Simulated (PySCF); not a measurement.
## Excited-state calculation of Si$_{2}$H$_{5}$O$_{2}$

- system: Si$_{2}$H$_{5}$O$_{2}$, multiplicity 2, SMILES O[Si](O)[SiH3]
- method: CIS/cc-pVDZ, UHF (PySCF 2.14.0)

The geometry comes from this level: PBE0-D4/def2-TZVP.

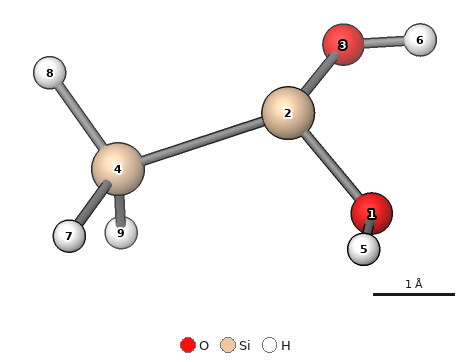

Fig. 1: The input geometry (ball-and-stick view, seen at a tilt; atoms are numbered from 1 in the order of the input). Bond lengths as drawn: H–O 0.96 Å, H–Si 1.49 Å, O–Si 1.65 to 1.66 Å and Si–Si 2.36 Å.

### Key numbers

| quantity | value |
| --- | --- |
| outcome | converged |
| total energy | −730.542959 hartree |
| basis functions | 89 |
| ⟨S²⟩ | 0.760 |
| lowest excitation | 4.80 eV |
| hardware | 1 thread of Arm Neoverse V2, 24 GiB of memory available, shared host |
| wall time | 18 s |
| peak memory | 0.24 GiB |

Also noted for this run: the logged alpha LUMO, the gap or both are in doubt.

### Input (input.py)
```python
from pyscf import gto, scf, tdscf

mol = gto.M(
    atom=[
    ('O', (-1.122100, 1.622400, -0.267400)),
    ('Si', (0.024100, 0.532200, -0.765800)),
    ('O', (1.473200, 1.273800, -0.525800)),
    ('Si', (0.064300, -1.456500, 0.512100)),
    ('H', (-2.020300, 1.474300, -0.569100)),
    ('H', (1.506200, 2.222300, -0.671000)),
    ('H', (-1.268600, -2.103300, 0.362600)),
    ('H', (1.095600, -2.365000, -0.054900)),
    ('H', (0.336100, -1.246500, 1.962200)),
],
    spin=1,
    max_memory=1860,
    basis='cc-pvdz',
    verbose=4,
)

hf = scf.UHF(mol)
hf.conv_tol = 1e-12
hf.kernel()

e_final = hf.e_tot
print('E = %.10f Eh' % e_final)

td = hf.TDA()
td.nstates = 3
td.kernel()
td.analyze()
roots = td.e * 27.211386
osc = td.oscillator_strength()
print('state   eV      nm      f')
for i, (w, f) in enumerate(zip(roots, osc), 1):
    print('%3d %9.4f %8.1f %9.5f' % (i, w, 1239.842 / w, f))
```

Launched with:
```bash
OMP_NUM_THREADS=1 python input.py
```

### Output
```
PySCF version 2.14.0

[INPUT] num. atoms = 9
[INPUT] num. electrons = 49
[INPUT] charge = 0
[INPUT] spin (= nelec alpha-beta = 2S) = 1
[INPUT] symmetry False subgroup None
[INPUT] Mole.unit = angstrom
[INPUT] Symbol           X                Y                Z      unit          X                Y                Z       unit  Magmom
[INPUT]  1 O     -1.122100000000   1.622400000000  -0.267400000000 AA   -2.120461684374   3.065891664494  -0.505312765709 Bohr   0.0
[INPUT]  2 Si     0.024100000000   0.532200000000  -0.765800000000 AA    0.045542399602   1.005712243494  -1.447152266192 Bohr   0.0
[INPUT]  3 O      1.473200000000   1.273800000000  -0.525800000000 AA    2.783944526709   2.407133137471  -0.993617996296 Bohr   0.0
[INPUT]  4 Si     0.064300000000  -1.456500000000   0.512100000000 AA    0.121509389810  -2.752386100429   0.967728748390 Bohr   0.0
[INPUT]  5 H     -2.020300000000   1.474300000000  -0.569100000000 AA   -3.817813689459   2.786023225446  -1.075443137490 Bohr   0.0
[INPUT]  6 H      1.506200000000   2.222300000000  -0.671000000000 AA    2.846305488820   4.199538366621  -1.268006229583 Bohr   0.0
[INPUT]  7 H     -1.268600000000  -2.103300000000   0.362600000000 AA   -2.397306561623  -3.974660957798   0.685214692767 Bohr   0.0
[INPUT]  8 H      1.095600000000  -2.365000000000  -0.054900000000 AA    2.070383942073  -4.469202284596  -0.103745964239 Bohr   0.0
[INPUT]  9 H      0.336100000000  -1.246500000000   1.962200000000 AA    0.635136950466  -2.355543614270   3.708020601622 Bohr   0.0

nuclear repulsion = 215.934779778359
number of shells = 35
number of NR pGTOs = 169
number of NR cGTOs = 89
basis = cc-pvdz
ecp = {}

******** <class 'pyscf.scf.uhf.UHF'> ********
method = UHF
initial guess = minao
damping factor = 0
level_shift factor = 0
DIIS = <class 'pyscf.scf.diis.CDIIS'>
diis_start_cycle = 1
diis_space = 8
diis_damp = 0
SCF conv_tol = 1e-12
SCF conv_tol_grad = None
SCF max_cycles = 50
direct_scf = True
direct_scf_tol = 1e-13
number electrons alpha = 25  beta = 24
Set gradient conv threshold to 1e-06
init E= -730.56964106921
  alpha nocc = 25  HOMO = -0.0984936700388843  LUMO = 0.0632419698315907
  beta  nocc = 24  HOMO = -0.353709566589159  LUMO = -0.0984936700388843

WARN: HOMO -0.0984936700388843 >= LUMO -0.0984936700388843

cycle= 1 E= -730.421634679443  delta_E= 0.148  |g|= 0.481  |ddm|= 1.84
  alpha nocc = 25  HOMO = -0.276637503467578  LUMO = 0.125771731971892
  beta  nocc = 24  HOMO = -0.400455517120456  LUMO = 0.0276799420096792
  HOMO = -0.276637503468  LUMO = 0.0276799420097  gap/eV = 8.28090
cycle= 2 E= -730.506629533329  delta_E= -0.085  |g|= 0.285  |ddm|= 0.528
  alpha nocc = 25  HOMO = -0.284996076361121  LUMO = 0.135636280707337
  beta  nocc = 24  HOMO = -0.413310740703738  LUMO = 0.0468444675516668
  HOMO = -0.284996076361  LUMO = 0.0468444675517  gap/eV = 9.02984
cycle= 3 E= -730.539559013443  delta_E= -0.0329  |g|= 0.046  |ddm|= 0.204
  alpha nocc = 25  HOMO = -0.291164175045509  LUMO = 0.143609639457735
  beta  nocc = 24  HOMO = -0.410175841477293  LUMO = 0.0638439797365287
  HOMO = -0.291164175046  LUMO = 0.0638439797365  gap/eV = 9.66026
cycle= 4 E= -730.542423569819  delta_E= -0.00286  |g|= 0.0132  |ddm|= 0.101
  alpha nocc = 25  HOMO = -0.296982124791264  LUMO = 0.14246442630883
  beta  nocc = 24  HOMO = -0.413916544108175  LUMO = 0.0659993986893932
  HOMO = -0.296982124791  LUMO = 0.0659993986894  gap/eV = 9.87723
cycle= 5 E= -730.542847345117  delta_E= -0.000424  |g|= 0.00524  |ddm|= 0.0456
  alpha nocc = 25  HOMO = -0.298056160638921  LUMO = 0.142774356103202
  beta  nocc = 24  HOMO = -0.413883170066316  LUMO = 0.0672456701586621
  HOMO = -0.298056160639  LUMO = 0.0672456701587  gap/eV = 9.94037
cycle= 6 E= -730.542935026526  delta_E= -8.77e-05  |g|= 0.00253  |ddm|= 0.0207
  alpha nocc = 25  HOMO = -0.298342926543506  LUMO = 0.142761198304796
  beta  nocc = 24  HOMO = -0.414040585515358  LUMO = 0.067442969239853
  HOMO = -0.298342926544  LUMO = 0.0674429692399  gap/eV = 9.95354
cycle= 7 E= -730.542951545916  delta_E= -1.65e-05  |g|= 0.00147  |ddm|= 0.00728
  alpha nocc = 25  HOMO = -0.298424786060543  LUMO = 0.14279090614068
  beta  nocc = 24  HOMO = -0.41404322357274  LUMO = 0.0674949219167442
  HOMO = -0.298424786061  LUMO = 0.0674949219167  gap/eV = 9.95718
cycle= 8 E= -730.542958285261  delta_E= -6.74e-06  |g|= 0.000498  |ddm|= 0.00589
  alpha nocc = 25  HOMO = -0.29829879628676  LUMO = 0.142830778291455
  beta  nocc = 24  HOMO = -0.413907149276507  LUMO = 0.067479191763522
  HOMO = -0.298298796287  LUMO = 0.0674791917635  gap/eV = 9.95333
cycle= 9 E= -730.542959132241  delta_E= -8.47e-07  |g|= 0.000144  |ddm|= 0.0022
  alpha nocc = 25  HOMO = -0.298314217825605  LUMO = 0.142810579733526
  beta  nocc = 24  HOMO = -0.413914651636984  LUMO = 0.0674548135935971
  HOMO = -0.298314217826  LUMO = 0.0674548135936  gap/eV = 9.95308
cycle= 10 E= -730.5429591908  delta_E= -5.86e-08  |g|= 5.36e-05  |ddm|= 0.000521
  alpha nocc = 25  HOMO = -0.298305906357608  LUMO = 0.142814381794522
  beta  nocc = 24  HOMO = -0.413896703777076  LUMO = 0.0674619623560542
  HOMO = -0.298305906358  LUMO = 0.0674619623561  gap/eV = 9.95305
cycle= 11 E= -730.54295919825  delta_E= -7.45e-09  |g|= 2.06e-05  |ddm|= 0.000177
  alpha nocc = 25  HOMO = -0.29830814600834  LUMO = 0.14281328047922
  beta  nocc = 24  HOMO = -0.413896487906397  LUMO = 0.0674608932611385
  HOMO = -0.298308146008  LUMO = 0.0674608932611  gap/eV = 9.95308
cycle= 12 E= -730.542959199355  delta_E= -1.1e-09  |g|= 8.23e-06  |ddm|= 6.8e-05
  alpha nocc = 25  HOMO = -0.298308096923975  LUMO = 0.142813161735622
  beta  nocc = 24  HOMO = -0.41389697592441  LUMO = 0.0674613293180055
  HOMO = -0.298308096924  LUMO = 0.067461329318  gap/eV = 9.95309
cycle= 13 E= -730.542959199531  delta_E= -1.76e-10  |g|= 3.15e-06  |ddm|= 2.82e-05
  alpha nocc = 25  HOMO = -0.298307984731355  LUMO = 0.14281342521262
  beta  nocc = 24  HOMO = -0.41389706327393  LUMO = 0.0674614005698051
  HOMO = -0.298307984731  LUMO = 0.0674614005698  gap/eV = 9.95309
cycle= 14 E= -730.542959199549  delta_E= -1.86e-11  |g|= 1.33e-06  |ddm|= 1.01e-05
  alpha nocc = 25  HOMO = -0.298308086965582  LUMO = 0.142813387916377
  beta  nocc = 24  HOMO = -0.413897227242859  LUMO = 0.0674614155004161
  HOMO = -0.298308086966  LUMO = 0.0674614155004  gap/eV = 9.95310
cycle= 15 E= -730.542959199556  delta_E= -6.37e-12  |g|= 5.54e-07  |ddm|= 3.44e-06
  alpha nocc = 25  HOMO = -0.298308126587311  LUMO = 0.142813370426772
  beta  nocc = 24  HOMO = -0.413897240492635  LUMO = 0.0674614261693454
  HOMO = -0.298308126587  LUMO = 0.0674614261693  gap/eV = 9.95310
cycle= 16 E= -730.542959199555  delta_E= 4.55e-13  |g|= 2.18e-07  |ddm|= 1.34e-06
  alpha nocc = 25  HOMO = -0.298308139619563  LUMO = 0.142813382955326
  beta  nocc = 24  HOMO = -0.413897212696676  LUMO = 0.0674614410545851
  HOMO = -0.29830813962  LUMO = 0.0674614410546  gap/eV = 9.95310
```

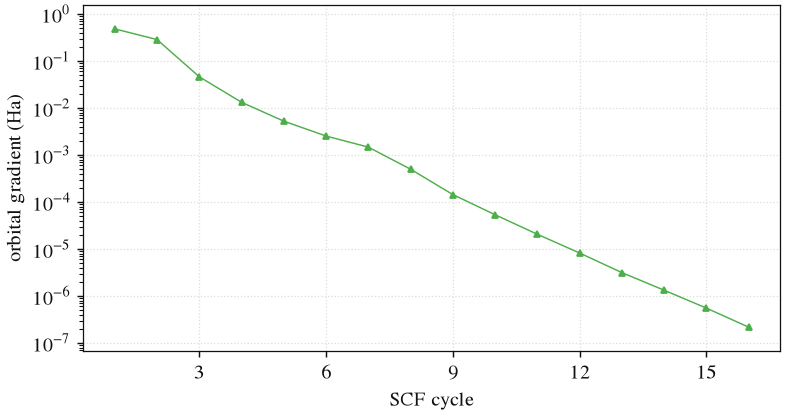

Fig. 2: Convergence of the self-consistent field: orbital gradient against the SCF cycle. The residual falls at every step.

```
Extra cycle  E= -730.542959199556  delta_E= -1.14e-12  |g|= 1.37e-07  |ddm|= 3.7e-07
converged SCF energy = -730.542959199556  <S^2> = 0.76022243  2S+1 = 2.0101964
E = -730.5429591996 Eh

******** <class 'pyscf.tdscf.uhf.TDA'> for <class 'pyscf.scf.uhf.UHF'> ********
nstates = 3
deg_eia_thresh = 1.000e-03
wfnsym = None
conv_tol = 1e-05
eigh lindep = 1e-12
eigh level_shift = 0
eigh max_cycle = 100

Excitation energies (eV)
[4.80236339 5.18417187 5.90631856]

** Excitation energies and oscillator strengths **
      25a ->   26a      0.78304
      25a ->   27a      0.52496
      25a ->   30a     -0.14593
      25a ->   32a     -0.21211
      25a ->   26a     -0.49791
      25a ->   27a      0.73637
      25a ->   29a     -0.13474
      25a ->   33a     -0.16436
      24b ->   25b     -0.33941
      25a ->   26a     -0.17890
      25a ->   27a      0.28917
      24b ->   25b      0.87585

** Transition electric dipole moments (AU) **
state          X           Y           Z        Dip. S.      Osc.
  1        -0.2379     -0.0521      0.0455      0.0614      0.0072
  2         0.0032     -0.4831      0.3954      0.3897      0.0495
  3         0.0811     -0.6561      0.8669      1.1887      0.1720

** Transition velocity dipole moments (imaginary part, AU) **
state          X           Y           Z        Dip. S.      Osc.
  1        -0.0377     -0.0066      0.0040      0.0015      0.0056
  2         0.0035     -0.0726      0.0088      0.0054      0.0188
  3         0.0076     -0.1613      0.0871      0.0337      0.1035

** Transition magnetic dipole moments (imaginary part, AU) **
state          X           Y           Z
  1        -0.0354     -0.9487     -0.0537
  2         0.7631     -0.0573     -0.0832
  3         0.8853     -0.0851     -0.1408
state   eV      nm      f
  1    4.8024    258.2   0.00722
  2    5.1842    239.2   0.04949
  3    5.9063    209.9   0.17200
```

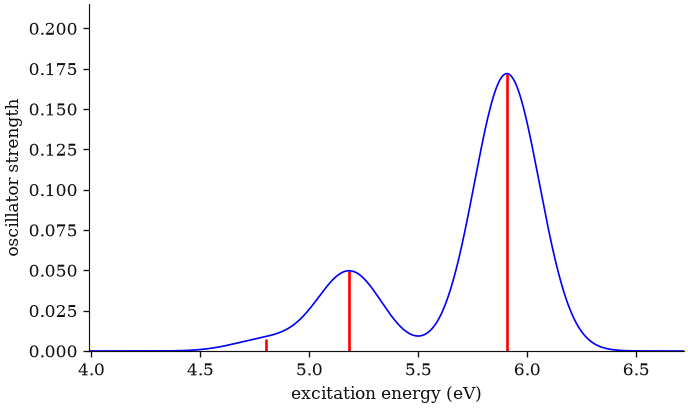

Fig. 3: Computed excitations as sticks (degenerate states added up, dark ones marked on the axis), with a Gaussian envelope of 0.35 eV full width at half maximum, scaled to the tallest. Of the 3 states the lowest lies at 4.80 eV (f = 0.007); the strongest line is at 5.91 eV, or 210 nm (f = 0.172).
